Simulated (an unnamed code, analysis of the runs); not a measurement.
# A defect in a wire: Pt wire along [110], 2 atoms a period, Au in place of one Pt, part 3 of 4

Wanted: the relaxed defect and the transmission past it, beside the channels of the perfect wire.

unnamed code; DFT PBE, plane waves, PAW; relaxation of a wire's period (the session's first sound run).

So far, conductance of the lead as this run defines it (G₀): step 3 (the perfect wire) 6.83.

### Step 4. Relaxing the junction (continued)

Level of this step: DFT PBE, plane waves, PAW; relaxation of a junction in a wire, ends held (unnamed code).

Step by step:

| step | energy less that of the first step (eV) | largest force component (eV/Å) |
| --- | --- | --- |
| 1 | 0.0000 | 1.0306 |
| 2 | -0.1074 | 0.5740 |
| 3 | -0.1335 | 0.1051 |
| 4 | -0.1396 | 0.0749 |
| 5 | -0.1992 | 0.2601 |
| 6 | -0.3693 | 0.3501 |
| 7 | -0.4873 | 0.3172 |
| 8 | -0.5669 | 0.1840 |
| 9 | -0.6905 | 0.2829 |
| 10 | -0.8141 | 0.3341 |
| 11 | -0.8987 | 0.3763 |
| 12 | -0.9700 | 0.1399 |
| 13 | -0.9978 | 0.1084 |
| 14 | -1.0075 | 0.0596 |

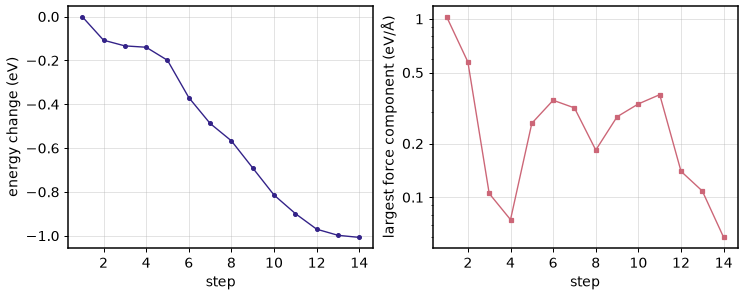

Energy and largest force along the relaxation.

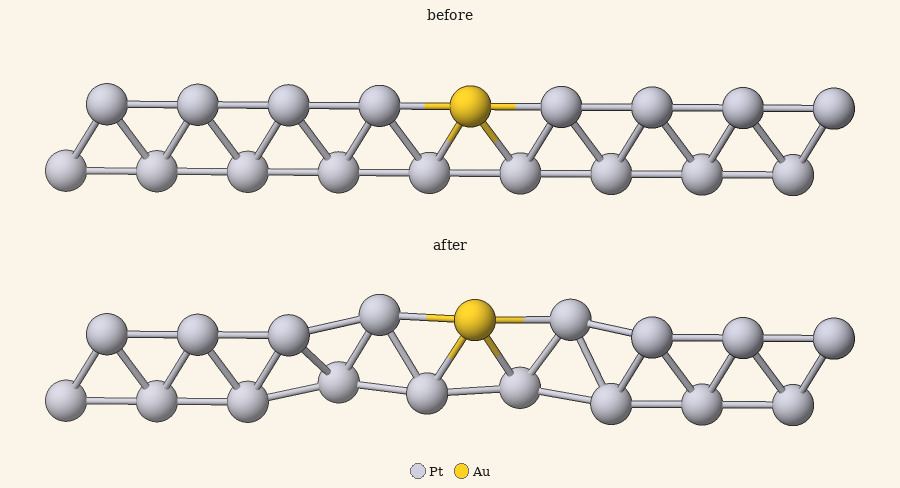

The structure before and after the relaxation, drawn at the same scale.

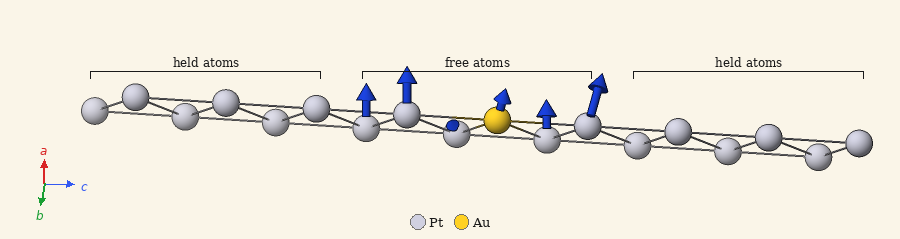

Displacements in the relaxation, exaggerated; the longest in the cell stands for 1.01 Å.

The atoms that moved most (Å):

| atom | dx | dy | dz | length |
| --- | --- | --- | --- | --- |
| Pt12 | 0.410 | -0.902 | 0.171 | 1.006 |
| Pt8 | 0.532 | -0.592 | -0.051 | 0.797 |
| Pt7 | 0.511 | -0.513 | -0.044 | 0.726 |
| Pt11 | 0.394 | -0.498 | -0.057 | 0.637 |
| Au10 | 0.431 | -0.228 | 0.101 | 0.498 |
| Pt9 | 0.259 | 0.065 | -0.059 | 0.274 |

This step gave:

* energy at zero smearing: -226007.4858 eV

The largest force component on a free atom ends at 0.060 eV/Å, under the limit of 0.06. Au ends nearest to Pt at 2.64 Å, Pt at 2.66 Å, Pt at 2.71 Å and Pt at 2.75 Å. 4 atoms of the wire itself, hydrogen apart, moved by over 0.45 Å, up to 1.01 Å.

### Step 5. Transmission between the leads

This step: DFT PBE, plane waves, PAW; transmission of a junction in a wire (unnamed code).

The cell is now read as a scatterer between two semi-infinite leads, named by two sites one period apart. The scattering states in its self-consistent potential are matched to the leads' states at each energy. One point across is taken, as for a wire in vacuum.

Input file input.yaml:

```yaml
crystal:
  lattice:
    - [8.785, 0.0, 0.0]
    - [0.0, 8.204, 0.0]
    - [0.0, 0.0, 22.3249077647]
  atoms:
    - { symbol: Pt, position: [0.391533474, 0.418348974, 0.0] }
    - { symbol: Pt, position: [0.608466526, 0.581603117, 0.055555556] }
    - { symbol: Pt, position: [0.391533474, 0.418348974, 0.111111111] }
    - { symbol: Pt, position: [0.608466526, 0.581603117, 0.166666667] }
    - { symbol: Pt, position: [0.391533474, 0.418348974, 0.222222222] }
    - { symbol: Pt, position: [0.608466526, 0.581603117, 0.277777778] }
    - { symbol: Pt, position: [0.4497287554, 0.3558179249, 0.3313637756] }
    - { symbol: Pt, position: [0.6690600099, 0.5095017797, 0.3866154513] }
    - { symbol: Pt, position: [0.421065784, 0.4263208103, 0.441790831] }
    - { symbol: Au, position: [0.657521776, 0.5538383909, 0.5045250244] }
    - { symbol: Pt, position: [0.4363266808, 0.3576942648, 0.5529872588] }
    - { symbol: Pt, position: [0.655148574, 0.4716306248, 0.6187595094] }
    - { symbol: Pt, position: [0.391533474, 0.418348974, 0.666666667] }
    - { symbol: Pt, position: [0.608466526, 0.581603117, 0.722222222] }
    - { symbol: Pt, position: [0.391533474, 0.418348974, 0.777777778] }
    - { symbol: Pt, position: [0.608466526, 0.581603117, 0.833333333] }
    - { symbol: Pt, position: [0.391533474, 0.418348974, 0.888888889] }
    - { symbol: Pt, position: [0.608466526, 0.581603117, 0.944444444] }
kpoints:
  mp_grid: { grid: [1, 1, 4] }
scf:
  occupations: { method: fermi_dirac, width: 0.05 }
hamiltonian:
  xc: pbe
output:
  transmission:
    e_range: [-1.26, 1.26]
    de: 0.035
    kmesh: [1, 1]
    reduced_basis: true
    leads: [[16, 0]]
  dos: { projected: true, e_range: [-4, 3] }
  write_potential: true
  write_density: true
  volumetric_format: npy
  elf: true
basis:
  ecutwfc: "350 eV"
```

Launch:

```sh
> dft run input.yaml --threads 4 --pin off --max-ram 16384MiB --backend cpu --events-out ev --progress --plain --runs-dir out
```

Numbers of over 12 decimals in the logs are rounded to 6 here.

The log of the run:

```text
[...]
Crystal: 18 atoms, lattice volume = 1609.004 Å³
Basis set: ecut = 350 eV, 24019 PW (Γ)
Bands: 195, of which v1, the nominal top of the filled ones, is band 163 counted from 1 (162 counted from 0)
Symmetry: 1 space group operations
[...]
k-points: 3 of 4 (time reversal used)
[...]
SCF iter   1: F=—  HF=-226007.904791 eV  |F-HF|=—  |Δ(HF+E_count)|=         —  Δρ=1.14e-2  dr2=4.61e0  ethr=1.77e-3  ⟨swp⟩=6.0  Hψ=2081  notcnv=0  defer=38
[...]
SCF iter  11: F=-226007.627132 eV  HF=-226007.627132 eV  |F-HF|=4.56e-8  |Δ(HF+E_count)|=   1.40e-8  Δρ=1.54e-6  dr2=7.24e-8  ethr=3.08e-11  ⟨swp⟩=13.3  Hψ=2101  notcnv=0
SCF 1 converged in 11 iterations: F = -226007.627132 eV  dr2 = 7.24e-8
[...]
transmission: 26 of 156 steps passed
transmission: 52 of 156 steps passed
[...]
transmission: 156 of 156 steps passed
WARN: The output density's exchange-correlation potential varies sharply where the density is thin. Do not read a vacuum level from v_tot or v_xc, or from such a field of the output density. On a cell that repeats whose density bears no net charge and no dipole along the vacuum's axis use v_es (v_loc + v_h of the components); under efield.dipole_correction with no amplitude use v_es + v_field, which holds any externa [...]
SCF converged after 11 iterations
Free energy (F): -226007.627132 eV
[...]
Internal energy: -226007.340142 eV  (E = F + TS)
E sigma→0 (E₀):  -226007.483637 eV
Entropy (-TS):   -0.286991 eV (-15.944 meV/atom)
Fermi energy:    -0.847594 eV
[...]
--- Band table (eV) ---
  k-point 0: bands = [... 159 lower, -0.9993, -0.9690, -0.8874, -0.7951, -0.7606, -0.7196, -0.6698, -0.5647, ... 28 higher]
  k-point 1: bands = [... 159 lower, -1.0076, -1.0015, -0.9085, -0.8298, -0.8058, -0.7256, -0.6476, -0.5919, ... 28 higher]
  k-point 2: bands = [... 159 lower, -0.9873, -0.9603, -0.9168, -0.8724, -0.8275, -0.7795, -0.7371, -0.6242, ... 28 higher]
--- Transmission ---
  basis      : 535 plane waves across, 26 finite elements along
  points     : 1, standing for a mesh of 1 x 1
[...]
crystal 0  : Pt2, at the sites [16, 0], period 2.4805 Å, over 14.88 Å; its Hamiltonian steps by up to 22.2 meV
[...]
filled         : 3.7 meV under the level at which it is neutral
    channels       : 7.000000e0 a spin
[...]
junction   : crystal 0 to crystal 0, 0.62 to 20.46 Å
    transmission   : 3.531935e0 a spin
    error estimate : 8.970155e-4 a spin from the reduction of the transverse basis, at the most 1.648993e-2 at -0.595000 eV
    conductance    : 3.7519e14 S/m² at 300 K (3.7212e14 on every other energy)
    error estimate : 0.8 % from the energy spacing and 0.1 % from band edges of the leads and from resonances (wavevectors taken as independent; lower de), 0.0 % from the reduction of the transverse basis, 2.0 % from the steps of its leads' Hamiltonians or their offsets (lay more layers), 0.1 % from the distance to neutral
    resistance     : 1.3037e-3 Ω µm² beyond half of each lead's own
```

It took 99 s on 4 threads of Arm Neoverse V1, shared host; peak memory 2.7 GiB; 6 min of CPU time.

This step gave:

```
energy at zero smearing                                      : -226007.4836 eV
transmission at the energy nearest the Fermi level, one spin : 3.532
step of the lead's Hamiltonian                               : 22.2 meV
conductance of the junction                                  : 3.490 G₀
```

Transmission, one spin against energy, zero at the Fermi level:

| energy (eV) | transmission, one spin |
| --- | --- |
| -1.190 | 3.40 |
| -1.085 | 3.62 |
| -1.015 | 3.58 |
| -0.910 | 3.57 |
| -0.805 | 3.38 |
| -0.595 | 2.55 |
| -0.385 | 2.21 |
| -0.210 | 2.64 |
| 0.000 | 3.53 |
| 0.175 | 2.97 |
| 0.210 | 2.87 |
| 0.385 | 2.38 |
| 0.595 | 2.14 |
| 0.805 | 2.02 |
| 1.015 | 1.91 |
| 1.190 | 1.89 |

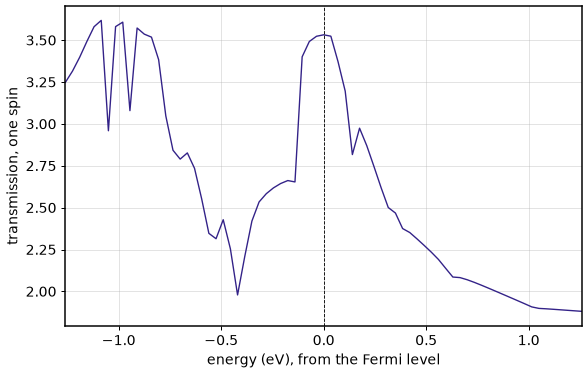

Transmission, one spin against energy.

Open channels of the lead, one spin against energy, zero at the Fermi level:

| energy (eV) | open channels of the lead, one spin |
| --- | --- |
| -1.190 | 7 |
| -1.085 | 7 |
| -1.015 | 6 |
| -0.910 | 8 |
| -0.805 | 9 |
| -0.700 | 8 |
| -0.595 | 8 |
| -0.490 | 8 |
| -0.385 | 6 |
| -0.315 | 6 |
| -0.210 | 6 |
| -0.105 | 7 |
| 0.000 | 7 |
| 0.105 | 5 |
| 0.210 | 5 |
| 0.315 | 4 |
| 0.385 | 4 |
| 0.490 | 4 |
| 0.595 | 4 |
| 0.700 | 3 |
| 0.805 | 3 |
| 0.910 | 3 |
| 1.015 | 3 |
| 1.085 | 2 |
| 1.190 | 2 |

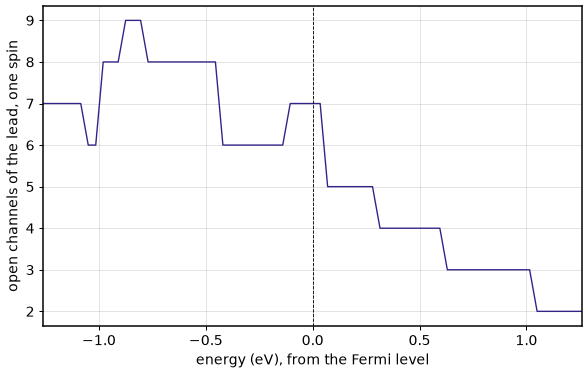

Open channels of the lead, one spin, plotted against energy.

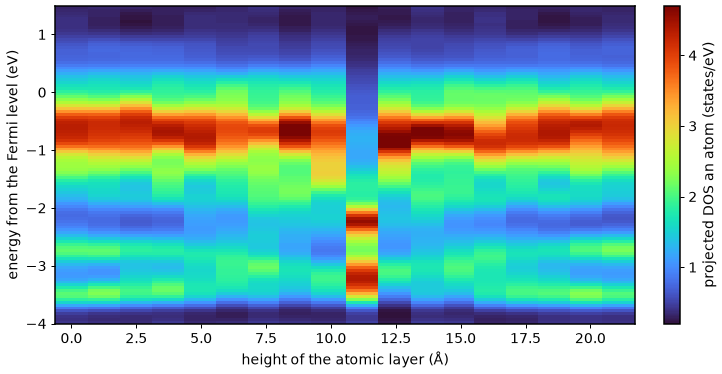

Projected DOS an atom over height of the atomic layer and energy from the Fermi level.  broadened by a Gaussian of 0.15 eV, since few k-points sample the long cell.

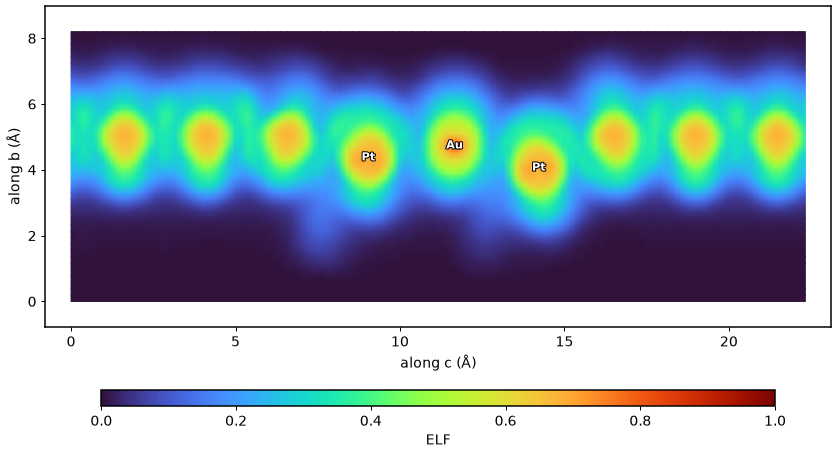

ELF in the cb plane at fractional x = 0.655, with atoms of Pt and Au within 0.2 Å of it. It is the smooth field of the valence electrons, not physical close to the nuclei.

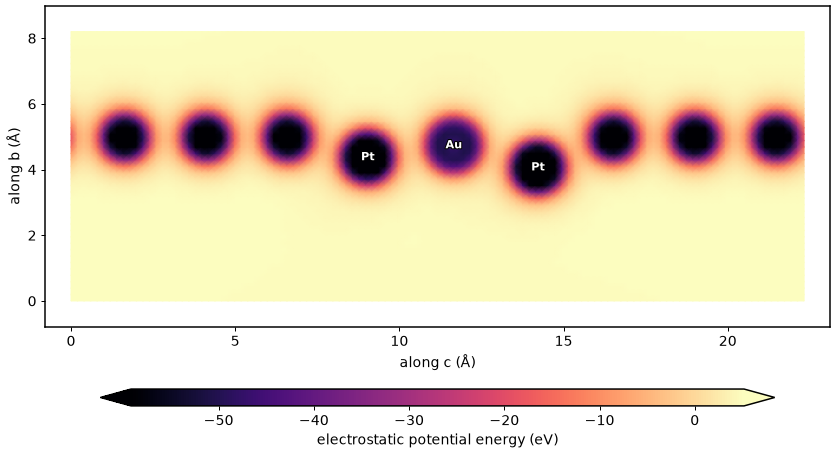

Electrostatic potential energy in the cb plane at fractional x = 0.655, with atoms of Pt and Au within 0.2 Å of it. With pseudopotentials it is smooth inside the atoms' cores, unlike the true potential.

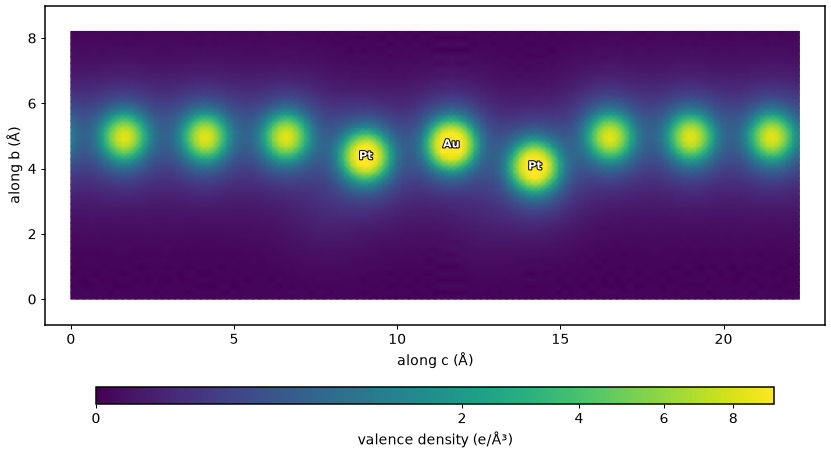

Valence density in the cb plane at fractional x = 0.655, with atoms of Pt and Au within 0.2 Å of it. It is the smooth field of the valence electrons, not physical close to the nuclei. The colour scale is stretched toward low values.

By hand: the program gives 3.7519 × 10^14 S/m² over the cell's cross-section of 72.07 Å² = 7.207 × 10^-19 m², so one cell conducts 2.704 × 10^-4 S. Divided by G0 = 2e²/h = 7.748 × 10^-5 S this is 3.49 G0, a resistance of 3.70 kΩ.

The conductance is 3.49 G₀, with 7 channels a spin open in the lead. The lead's Hamiltonian steps by 22.2 meV, which the program lets pass, though it counts in the error estimate.

### Step 6. Landauer integrals

This step: Landauer integrals over the computed T(E), interpolated linearly between its energies (analysis of the runs above).

Conductance and thermopower are moments of T(E) over the thermal window; sliding the window along E stands for a gate that leaves T(E) rigid.

This step gave:

```
conductance at 300 K, interpolated from T(E) : 3.484 G₀
thermopower at 300 K                         : 0.8677 μV/K
Lorenz number over L0                        : 0.9466
```

T(E) held rigid; rough near sharp steps of T(E). The conductance at 300 K by shift of the leads' level:

| shift of the leads' level (eV) | conductance at 300 K (G₀) |
| --- | --- |
| -0.8 | 3.26 |
| -0.6 | 2.57 |
| -0.4 | 2.22 |
| -0.2 | 2.68 |
| 0.0 | 3.48 |
| 0.2 | 2.86 |
| 0.4 | 2.38 |
| 0.6 | 2.14 |
| 0.8 | 2.02 |

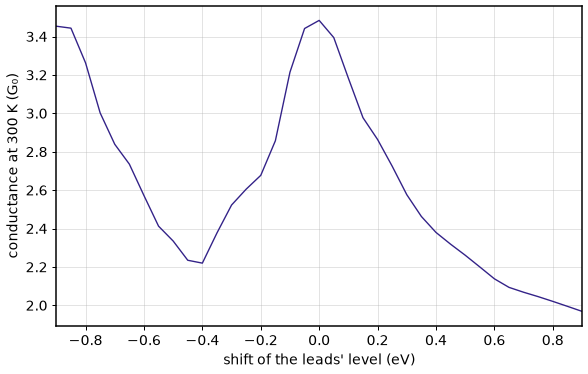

Conductance at 300 K, plotted against shift of the leads' level.

T(E) held rigid; rough near sharp steps of T(E). Table of thermopower at 300 K by shift of the leads' level:

| shift of the leads' level (eV) | thermopower at 300 K (μV/K) |
| --- | --- |
| -0.900 | -1.39 |
| -0.800 | 10.2 |
| -0.700 | 6.47 |
| -0.600 | 9.64 |
| -0.500 | 5.03 |
| -0.350 | -9.58 |
| -0.250 | -4.38 |
| -0.150 | -13.9 |
| -0.050 | -5.31 |
| 0.050 | 6.41 |
| 0.150 | 7.49 |
| 0.250 | 7.90 |
| 0.350 | 5.81 |
| 0.500 | 3.84 |
| 0.600 | 3.72 |
| 0.700 | 1.71 |
| 0.800 | 1.83 |
| 0.900 | 1.93 |

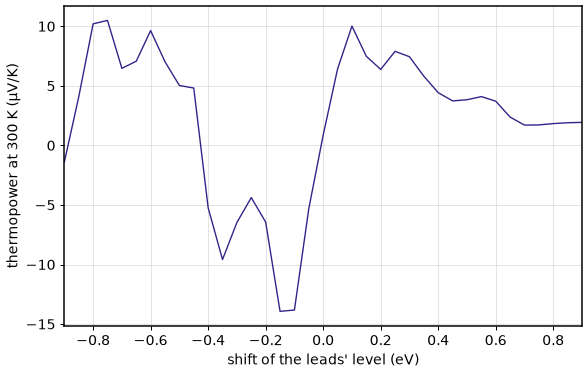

Thermopower at 300 K against shift of the leads' level.

[end of part 3 of 4]

[Logs are printed without paths, hosts, clocks, repeated set-up lines and the standing remarks that a program may print on its own settings, such as how far it seeks lower states.]

[Hosts, paths, dates, database ids (printed as entryN), source tags and the programs' standing remarks are cut or masked in the printed files.]
